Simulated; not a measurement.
# Y on Ti(0001): change of the work function, part 2 of 6

Wanted: Δφ(θ) for Y/Ti(0001), starting from the top site.

Plane-wave DFT, PBE, built-in PAW (the session's first sound run).

So far: Set-up; The clean slab.

**2. The clean slab (continued)**

Running mean over 2.342 Å of the planar mean; the ramp of the sawtooth is left out. The electron's electrostatic potential energy less the Fermi level by z:

```
z (Å)  electron's electrostatic potential energy less the Fermi level (eV)
    4                                                                 4.42
    5                                                                 4.40
    6                                                                 4.24
    7                                                                 2.89
    8                                                                -3.13
    9                                                                -6.74
   10                                                                -6.59
   11                                                                -6.58
   12                                                                -6.38
   13                                                                -6.32
   14                                                                -6.94
   15                                                                -7.68
   16                                                                -6.81
   17                                                                -2.61
   18                                                                 3.07
   19                                                                 4.22
   20                                                                 4.36
   21                                                                 4.37
```

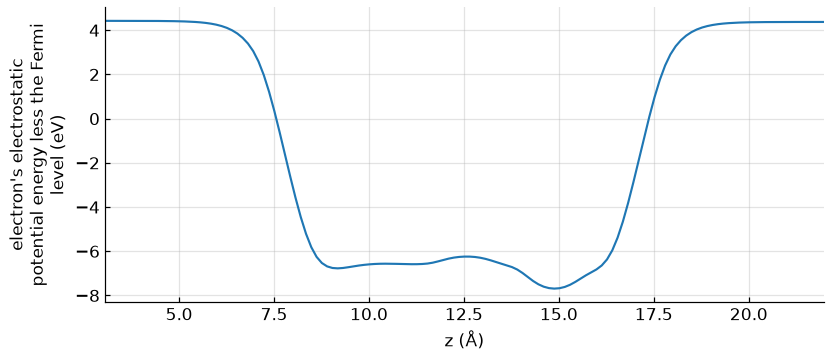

Electron's electrostatic potential energy less the Fermi level, plotted against z.

The relaxation took 3 steps and lowered the energy by 0.056 eV; the largest force on the free atoms ends at 0.012 eV/Å.

The work function of the upper face is 4.37 eV.

**3. The covered slab, k-mesh 4×4×1, coverage 0.111 ML**

System of this step: Y/Ti(0001). The cell holds 37 atoms: 36 Ti and 1 Y. Cell: a = 8.850 Å, b = 8.850 Å, c = 28.596 Å, α = 90.0°, β = 90.0°, γ = 60.0°. Vacuum lies along c.

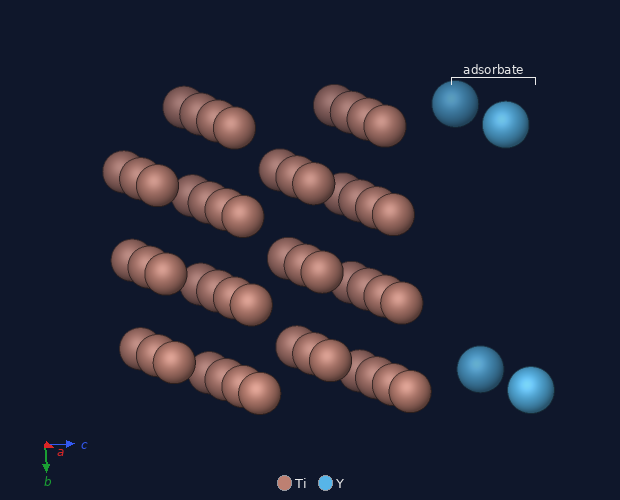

The cell of this step (titanium pink, yttrium blue). Some periodic images of atoms are drawn too.

The clean slab as it ended is repeated in the plane and the adsorbate is set on one face; the cell's size fixes the coverage, and the k-mesh shrinks with it to keep the sampling density about even. Adsorbate and upper layers relax, since the dipole depends on the height.

Input file input.yaml:

```yaml
crystal:
  lattice:
    - [8.8500000001, 0.0, 0.0]
    - [4.425, 7.6643248235, 0.0]
    - [0.0, 0.0, 28.5962786787]
  atoms:
    - { symbol: Ti, position: [0.2222222222, 0.2222222222, 0.3147262656] }
    - { symbol: Ti, position: [0.0, 0.0, 0.3966355247] }
    - { symbol: Ti, position: [0.2222222222, 0.2222222222, 0.480922849] }
    - { symbol: Ti, position: [0.0, 0.0, 0.5567605092] }
    - { symbol: Ti, position: [0.2222222222, 0.5555555556, 0.3147262656] }
    - { symbol: Ti, position: [0.0, 0.3333333333, 0.3966355247] }
    - { symbol: Ti, position: [0.2222222222, 0.5555555556, 0.480922849] }
    - { symbol: Ti, position: [0.0, 0.3333333333, 0.5567605092] }
    - { symbol: Ti, position: [0.2222222222, 0.8888888889, 0.3147262656] }
    - { symbol: Ti, position: [0.0, 0.6666666667, 0.3966355247] }
    - { symbol: Ti, position: [0.2222222222, 0.8888888889, 0.480922849] }
    - { symbol: Ti, position: [0.0, 0.6666666667, 0.5567605092] }
    - { symbol: Ti, position: [0.5555555556, 0.2222222222, 0.3147262656] }
    - { symbol: Ti, position: [0.3333333333, 0.0, 0.3966355247] }
    - { symbol: Ti, position: [0.5555555556, 0.2222222222, 0.480922849] }
    - { symbol: Ti, position: [0.3333333333, 0.0, 0.5567605092] }
    - { symbol: Ti, position: [0.5555555556, 0.5555555556, 0.3147262656] }
    - { symbol: Ti, position: [0.3333333333, 0.3333333333, 0.3966355247] }
    - { symbol: Ti, position: [0.5555555556, 0.5555555556, 0.480922849] }
    - { symbol: Ti, position: [0.3333333333, 0.3333333333, 0.5567605092] }
    - { symbol: Ti, position: [0.5555555556, 0.8888888889, 0.3147262656] }
    - { symbol: Ti, position: [0.3333333333, 0.6666666667, 0.3966355247] }
    - { symbol: Ti, position: [0.5555555556, 0.8888888889, 0.480922849] }
    - { symbol: Ti, position: [0.3333333333, 0.6666666667, 0.5567605092] }
    - { symbol: Ti, position: [0.8888888889, 0.2222222222, 0.3147262656] }
    - { symbol: Ti, position: [0.6666666667, 0.0, 0.3966355247] }
    - { symbol: Ti, position: [0.8888888889, 0.2222222222, 0.480922849] }
    - { symbol: Ti, position: [0.6666666667, 0.0, 0.5567605092] }
    - { symbol: Ti, position: [0.8888888889, 0.5555555556, 0.3147262656] }
    - { symbol: Ti, position: [0.6666666667, 0.3333333333, 0.3966355247] }
    - { symbol: Ti, position: [0.8888888889, 0.5555555556, 0.480922849] }
    - { symbol: Ti, position: [0.6666666667, 0.3333333333, 0.5567605092] }
    - { symbol: Ti, position: [0.8888888889, 0.8888888889, 0.3147262656] }
    - { symbol: Ti, position: [0.6666666667, 0.6666666667, 0.3966355247] }
    - { symbol: Ti, position: [0.8888888889, 0.8888888889, 0.480922849] }
    - { symbol: Ti, position: [0.6666666667, 0.6666666667, 0.5567605092] }
    - { symbol: "Y", position: [0.0, 0.0, 0.6852737344] }
kpoints:
  mp_grid: { grid: [4, 4, 1] }
hamiltonian:
  xc: pbe
scf:
  occupations: { method: fermi_dirac, width: 0.1 }
  convergence: { dr2_threshold: 1.0e-08 }
efield:
  axis: 3
  dipole_correction: true
  ramp_position: 0.97
  ramp_width: 0.06
relax:
  f_tol: 0.02
  max_steps: 60
  constraints:
    - { sites: [0, 1, 4, 5, 8, 9, 12, 13, 16, 17, 20, 21, 24, 25, 28, 29, 32, 33] }
output:
  bader: true
  write_potential: true
  write_density: true
  volumetric_format: npy
```

Command:

```sh
dft run input.yaml --threads 4 --pin off --max-ram 12288MiB --backend cpu --events-out ev --progress --plain --runs-dir out
```

Numbers of over 12 decimals in the logs are rounded to 6 here.

What it wrote:

```text
[...]
Crystal: 37 atoms, lattice volume = 1939.665 Å³
Basis set: ecut = 420 eV, 37889 PW (Γ), exchange–correlation on 120×120×384 points (8 copies of the dense FFT grid, shifted against one another)
Bands: 266, of which v1, the nominal top of the filled ones, is band 222 counted from 1 (221 counted from 0)
Symmetry: 6 space group operations
[...]
k-points: 4 of 16 (time reversal used)
[...]
SCF iter   1: F=—  HF=-93818.504898 eV  |F-HF|=—  |Δ(HF+E_count)|=         —  Δρ=6.26e-3  dr2=1.19e1  ethr=1.77e-3  p=0.456 e·Å  D=4.26e-2 V/Å  ΔV_dip=-1.22 eV  dr2_dipole=5.36e0  V_vac-E_F(+/−)=2.89/4.11 eV  ⟨swp⟩=10.0  Hψ=5302  notcnv=0
[...]
SCF iter  11: F=-93818.414870 eV  HF=-93818.414870 eV  |F-HF|=2.62e-9  |Δ(HF+E_count)|=   2.23e-8  Δρ=3.49e-7  dr2=6.31e-9  ethr=2.26e-12  p=0.517 e·Å  D=4.82e-2 V/Å  ΔV_dip=-1.38 eV  dr2_dipole=1.47e-10  V_vac-E_F(+/−)=3.04/4.42 eV  ⟨swp⟩=21.8  Hψ=11971  notcnv=0
SCF 1 converged in 11 iterations: F = -93818.414870 eV  dr2 = 6.31e-9
[...]
relax step   1: F+E_penalty+E_count = -93818.41486996 eV  Δ(F+E_penalty+E_count) = +0.000e0 eV  max|allowed force component| = 1.958e0 eV/Å  Δτ_max = 0.0000 Å  (11 SCF iters, accepted)
[...]
SCF iter  10: F=-93818.857832 eV  HF=-93818.857832 eV  |F-HF|=8.00e-10  |Δ(HF+E_count)|=   2.10e-8  Δρ=2.95e-7  dr2=4.20e-9  ethr=2.26e-12  p=0.550 e·Å  D=5.13e-2 V/Å  ΔV_dip=-1.47 eV  dr2_dipole=1.60e-10  V_vac-E_F(+/−)=2.94/4.41 eV  ⟨swp⟩=19.8  Hψ=12167  notcnv=0
SCF 2 converged in 10 iterations: F = -93818.857832 eV  dr2 = 4.20e-9
[...]
relax step   2: F+E_penalty+E_count = -93818.85783161 eV  Δ(F+E_penalty+E_count) = -4.430e-1 eV  max|allowed force component| = 2.232e0 eV/Å  Δτ_max = 0.1947 Å  (10 SCF iters, accepted)
SCF iter   1: F=—  HF=-93819.352381 eV  |F-HF|=—  |Δ(HF+E_count)|=         —  Δρ=2.42e-3  dr2=5.40e-1  ethr=9.83e-4  p=0.550 e·Å  D=5.13e-2 V/Å  ΔV_dip=-1.47 eV  dr2_dipole=1.29e-2  V_vac-E_F(+/−)=2.94/4.41 eV  ⟨swp⟩=4.5  Hψ=1831  notcnv=0
[...]
SCF iter  10: F=-93819.323797 eV  HF=-93819.323797 eV  |F-HF|=7.28e-10  |Δ(HF+E_count)|=   2.06e-8  Δρ=2.34e-7  dr2=2.61e-9  ethr=2.26e-12  p=0.579 e·Å  D=5.40e-2 V/Å  ΔV_dip=-1.55 eV  dr2_dipole=2.31e-10  V_vac-E_F(+/−)=2.87/4.41 eV  ⟨swp⟩=20.2  Hψ=11058  notcnv=0
SCF 3 converged in 10 iterations: F = -93819.323797 eV  dr2 = 2.61e-9
[...]
relax step   3: F+E_penalty+E_count = -93819.32379680 eV  Δ(F+E_penalty+E_count) = -4.660e-1 eV  max|allowed force component| = 2.389e0 eV/Å  Δτ_max = 0.1947 Å  (10 SCF iters, accepted)
[... from here on, the SCF cycles and remarks between the steps are left out ...]
relax step   4: F+E_penalty+E_count = -93819.83955707 eV  Δ(F+E_penalty+E_count) = -5.158e-1 eV  max|allowed force component| = 2.298e0 eV/Å  Δτ_max = 0.1974 Å  (10 SCF iters, accepted)
relax step   5: F+E_penalty+E_count = -93820.27756789 eV  Δ(F+E_penalty+E_count) = -4.380e-1 eV  max|allowed force component| = 1.872e0 eV/Å  Δτ_max = 0.1952 Å  (9 SCF iters, accepted)
relax step   6: F+E_penalty+E_count = -93820.61505091 eV  Δ(F+E_penalty+E_count) = -3.375e-1 eV  max|allowed force component| = 1.202e0 eV/Å  Δτ_max = 0.1969 Å  (9 SCF iters, accepted)
relax step   7: F+E_penalty+E_count = -93820.88915002 eV  Δ(F+E_penalty+E_count) = -2.741e-1 eV  max|allowed force component| = 8.834e-1 eV/Å  Δτ_max = 0.2000 Å  (10 SCF iters, accepted)
relax step   8: F+E_penalty+E_count = -93820.99566371 eV  Δ(F+E_penalty+E_count) = -1.065e-1 eV  max|allowed force component| = 3.370e-1 eV/Å  Δτ_max = 0.1949 Å  (10 SCF iters, accepted)
relax step   9: F+E_penalty+E_count = -93820.99377897 eV  Δ(F+E_penalty+E_count) = +1.885e-3 eV  max|allowed force component| = 1.309e-1 eV/Å  Δτ_max = 0.1066 Å  (11 SCF iters, rejected (line search))
relax step  10: F+E_penalty+E_count = -93821.00655813 eV  Δ(F+E_penalty+E_count) = -1.089e-2 eV  max|allowed force component| = 4.905e-2 eV/Å  Δτ_max = 0.0530 Å  (10 SCF iters, accepted)
SCF iter   1: F=—  HF=-93821.012353 eV  |F-HF|=—  |Δ(HF+E_count)|=         —  Δρ=1.37e-3  dr2=3.81e-1  ethr=1.00e-3  p=0.492 e·Å  D=4.59e-2 V/Å  ΔV_dip=-1.31 eV  dr2_dipole=4.76e-2  V_vac-E_F(+/−)=3.10/4.42 eV  ⟨swp⟩=2.0  Hψ=1274  notcnv=0
[...]
SCF iter   9: F=-93821.008042 eV  HF=-93821.008042 eV  |F-HF|=7.74e-9  |Δ(HF+E_count)|=   4.33e-8  Δρ=2.99e-7  dr2=3.92e-9  ethr=2.26e-12  p=0.490 e·Å  D=4.57e-2 V/Å  ΔV_dip=-1.31 eV  dr2_dipole=2.48e-11  V_vac-E_F(+/−)=3.11/4.41 eV  ⟨swp⟩=13.0  Hψ=8081  notcnv=0
SCF 11 converged in 9 iterations: F = -93821.008042 eV  dr2 = 3.92e-9
[...]
relax step  11: F+E_penalty+E_count = -93821.00804158 eV  Δ(F+E_penalty+E_count) = -1.483e-3 eV  max|allowed force component| = 4.589e-3 eV/Å  Δτ_max = 0.0230 Å  (9 SCF iters, accepted)
NSCF: frozen V_eff on 4 k-points
[...]
SCF converged after 9 iterations
Free energy (F): -93821.008042 eV
[...]
Internal energy: -93818.781406 eV  (E = F + TS)
E sigma→0 (E₀):  -93819.894724 eV
Entropy (-TS):   -2.226635 eV (-60.179 meV/atom)
Fermi energy:    2.113761 eV
Dipole field:    D = 0.045683 V/Å  (p = 0.489685 e·Å, saw-weighted, corrected)
Work function:   Φ+ = 3.1078 eV   Φ− = 4.4142 eV
[...]
--- Forces (eV/Å), atoms counted from 1 ---
  atom   1  Ti     0.00804509     0.00464484     0.61367153
  atom   2  Ti    -0.00000000    -0.00000000    -0.56419736
  atom   3  Ti     0.00115167     0.00066492     0.00259462
  atom   4  Ti    -0.00000000    -0.00000000    -0.00313917
  atom   5  Ti     0.00000000    -0.00928967     0.61367153
  atom   6  Ti     0.11225818     0.04374531    -0.65506511
  atom   7  Ti     0.00000000    -0.00132984     0.00259462
  atom   8  Ti     0.00326334     0.00140434     0.00030405
  atom   9  Ti    -0.04380812     0.02529263     0.54472882
  atom  10  Ti     0.01824454    -0.11909109    -0.65506511
  atom  11  Ti    -0.00297468     0.00171743    -0.00186376
  atom  12  Ti     0.00041548    -0.00352830     0.00030405
  atom  13  Ti    -0.00804509     0.00464484     0.61367153
  atom  14  Ti     0.09401364     0.07534578    -0.65506511
  atom  15  Ti    -0.00115167     0.00066492     0.00259462
  atom  16  Ti     0.00284786     0.00212396     0.00030405
  atom  17  Ti     0.02339175     0.01350523     0.61443996
  atom  18  Ti    -0.00000000    -0.00000000    -0.49997556
  atom  19  Ti    -0.00106686    -0.00061595     0.00340775
  atom  20  Ti     0.00000000    -0.00000000    -0.00101308
  atom  21  Ti     0.00000000    -0.02701046     0.61443996
  atom  22  Ti    -0.01824454    -0.11909109    -0.65506511
  atom  23  Ti    -0.00000000     0.00123190     0.00340775
  atom  24  Ti    -0.00041548    -0.00352830     0.00030405
  atom  25  Ti     0.00000000    -0.05058526     0.54472882
  atom  26  Ti    -0.09401364     0.07534578    -0.65506511
  atom  27  Ti     0.00000000    -0.00343486    -0.00186376
  atom  28  Ti    -0.00284786     0.00212396     0.00030405
  atom  29  Ti    -0.02339175     0.01350523     0.61443996
  atom  30  Ti    -0.11225818     0.04374531    -0.65506511
  atom  31  Ti     0.00106686    -0.00061595     0.00340775
  atom  32  Ti    -0.00326334     0.00140434     0.00030405
  atom  33  Ti     0.04380812     0.02529263     0.54472882
  atom  34  Ti    -0.00000000    -0.00000000    -0.33490929
  atom  35  Ti     0.00297468     0.00171743    -0.00186376
  atom  36  Ti    -0.00000000    -0.00000000    -0.00377087
  atom  37  Y     -0.00000000     0.00000000     0.00458854
  max |Σ_I F_I| component: 4.64e-5 eV/Å
--- Band table (eV) ---
  k-point 0: bands = [... 218 lower, 2.1317, 2.1514, 2.1542, 2.1542, 2.1719, 2.1719, 2.2065, 2.2161, ... 40 higher]
  k-point 1: bands = [... 218 lower, 2.0694, 2.0772, 2.0996, 2.1302, 2.1628, 2.1636, 2.1988, 2.2319, ... 40 higher]
  k-point 2: bands = [... 218 lower, 2.0419, 2.1011, 2.1066, 2.1271, 2.1276, 2.1889, 2.1977, 2.2211, ... 40 higher]
  k-point 3: bands = [... 218 lower, 2.0190, 2.0491, 2.0904, 2.1184, 2.1459, 2.1529, 2.1780, 2.2243, ... 40 higher]
--- Relaxed structure (11 steps of the walk, 10 accepted, 0 SCFs on fresh bases) ---
  F+E_penalty+E_count = -93821.00804158 eV   max|allowed force component| = 4.589e-3 eV/Å
  atoms:
    - { symbol: Ti, position: [0.222222, 0.222222, 0.314726] }
    - { symbol: Ti, position: [0, 0, 0.396636] }
    - { symbol: Ti, position: [0.217918, 0.217918, 0.481911] }
    - { symbol: Ti, position: [-1.5153011949940552e-18, 0, 0.544089] }
    - { symbol: Ti, position: [0.222222, 0.555556, 0.314726] }
    - { symbol: Ti, position: [-2.7755575615628914e-17, 0.3333333333, 0.396636] }
    - { symbol: Ti, position: [0.217918, 0.564164, 0.481911] }
    - { symbol: Ti, position: [-0.00258171, 0.323079, 0.559553] }
    - { symbol: Ti, position: [0.222222, 0.888889, 0.314726] }
    - { symbol: Ti, position: [-1.1102230246251565e-16, 0.6666666667, 0.396636] }
    - { symbol: Ti, position: [0.237588, 0.881206, 0.476916] }
    - { symbol: Ti, position: [-0.00258171, 0.679503, 0.559553] }
    - { symbol: Ti, position: [0.555556, 0.2222222222, 0.314726] }
    - { symbol: Ti, position: [0.333333, -1.6503315231684076e-17, 0.396636] }
    - { symbol: Ti, position: [0.564164, 0.217918, 0.481911] }
    - { symbol: Ti, position: [0.323079, -0.00258171, 0.559553] }
    - { symbol: Ti, position: [0.555556, 0.555556, 0.314726] }
    - { symbol: Ti, position: [0.333333, 0.333333, 0.396636] }
    - { symbol: Ti, position: [0.552952, 0.552952, 0.482643] }
    - { symbol: Ti, position: [0.333333, 0.333333, 0.555995] }
    - { symbol: Ti, position: [0.555556, 0.888889, 0.314726] }
    - { symbol: Ti, position: [0.3333333333, 0.6666666667, 0.396636] }
    - { symbol: Ti, position: [0.552952, 0.894095, 0.482643] }
    - { symbol: Ti, position: [0.323079, 0.679503, 0.559553] }
    - { symbol: Ti, position: [0.8888888889, 0.222222, 0.314726] }
    - { symbol: Ti, position: [0.666667, -1.6503315231886025e-17, 0.396636] }
    - { symbol: Ti, position: [0.881206, 0.237588, 0.476916] }
    - { symbol: Ti, position: [0.679503, -0.00258171, 0.559553] }
    - { symbol: Ti, position: [0.888889, 0.555556, 0.314726] }
    - { symbol: Ti, position: [0.666667, 0.3333333333, 0.396636] }
    - { symbol: Ti, position: [0.894095, 0.552952, 0.482643] }
    - { symbol: Ti, position: [0.679503, 0.323079, 0.559553] }
    - { symbol: Ti, position: [0.8888888889, 0.888889, 0.314726] }
    - { symbol: Ti, position: [0.666667, 0.666667, 0.396636] }
    - { symbol: Ti, position: [0.881206, 0.881206, 0.476916] }
    - { symbol: Ti, position: [0.666667, 0.666667, 0.558789] }
    - { symbol: Y, position: [-5.949704863263827e-18, 0, 0.635518] }
--- Bader charges: 37 sites ---
  site symbol  charge [e]  shift [e]
     0     Ti     -0.0585     0.0000
     1     Ti      0.1726     0.0000
     2     Ti      0.1651     0.0000
     3     Ti     -0.7225     0.0004
     4     Ti     -0.0585     0.0000
     5     Ti      0.0434     0.0000
     6     Ti      0.1651     0.0000
     7     Ti     -0.0147     0.0000
     8     Ti     -0.0605     0.0000
     9     Ti      0.0441     0.0000
    10     Ti      0.0188     0.0000
    11     Ti     -0.0147     0.0000
    12     Ti     -0.0585     0.0000
    13     Ti      0.0434     0.0000
    14     Ti      0.1651     0.0000
    15     Ti     -0.0147     0.0000
    16     Ti     -0.0544     0.0000
    17     Ti      0.0517     0.0000
    18     Ti     -0.0209     0.0000
    19     Ti     -0.1214     0.0000
    20     Ti     -0.0543     0.0000
    21     Ti      0.0428     0.0000
    22     Ti     -0.0209     0.0000
    23     Ti     -0.0146     0.0000
    24     Ti     -0.0605     0.0000
    25     Ti      0.0442     0.0000
    26     Ti      0.0188     0.0000
    27     Ti     -0.0146     0.0000
    28     Ti     -0.0543     0.0000
    29     Ti      0.0427     0.0000
    30     Ti     -0.0209     0.0000
    31     Ti     -0.0147     0.0000
    32     Ti     -0.0605     0.0000
    33     Ti      0.0612     0.0000
    34     Ti      0.0188     0.0000
    35     Ti     -0.2458     0.0000
    36      Y      0.6624     0.0004
  estimated error of the sums over rays = 8.3e-4 e
```

The job ended after 34 min (4 threads of Arm Neoverse V1, shared host; peak memory 8.4 GiB).

[end of part 2 of 6]

[Logs are printed without paths, hosts, clocks, repeated set-up lines and the standing remarks that a program may print on its own settings, such as how far it seeks lower states.]

[Hosts, paths, dates, database ids (printed as entryN), source tags and the programs' standing remarks are cut or masked in the printed files.]

[Maps of the electrostatic potential energy from the program leave out the sawtooth potential of an applied field or a dipole correction, so their vacuum need not be flat; planar profiles and work functions include it.]
